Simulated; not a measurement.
# Pt/LiH/Pt, plane by plane

A film of LiH between Pt on both sides, with empty space beyond the electrodes. The picture shows the structure after relaxing the atoms with PBE.

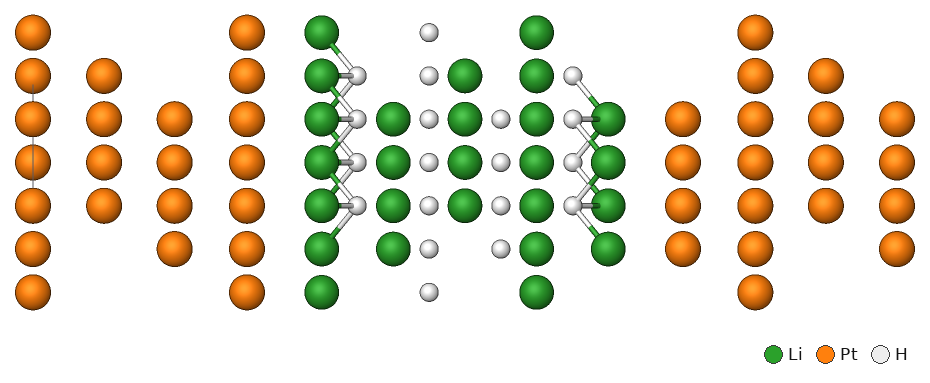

LiH has the rock-salt structure here. Left to right the picture shows four planes of Pt, nine planes that each hold Li or H, and four planes of Pt. From its first to its last plane the LiH film measures 9.29 Å. On both sides the electrode's nearest plane stands 2.42 Å away. To share one net in the plane, the materials are stretched (+) or compressed (−) along the interface: LiH by −1.0 %.

| plane | atoms | distance to the next (Å) |
| --- | --- | --- |
| 1 | 1 Pt | 2.31 |
| 2 | 1 Pt | 2.29 |
| 3 | 1 Pt | 2.35 |
| 4 | 1 Pt | 2.42 |
| 5 | 1 Li | 1.15 |
| 6 | 1 H | 1.17 |
| 7 | 1 Li | 1.16 |
| 8 | 1 H | 1.16 |
| 9 | 1 Li | 1.16 |
| 10 | 1 H | 1.16 |
| 11 | 1 Li | 1.17 |
| 12 | 1 H | 1.15 |
| 13 | 1 Li | 2.42 |
| 14 | 1 Pt | 2.35 |
| 15 | 1 Pt | 2.29 |
| 16 | 1 Pt | 2.31 |
| 17 | 1 Pt |  |

The run (relaxation of atoms, PBE, Li5H4Pt8, 17 atoms, k-mesh 12×12×1, cutoff 420 eV) took 1.7 min on 4 threads of Arm Neoverse N1, shared host.
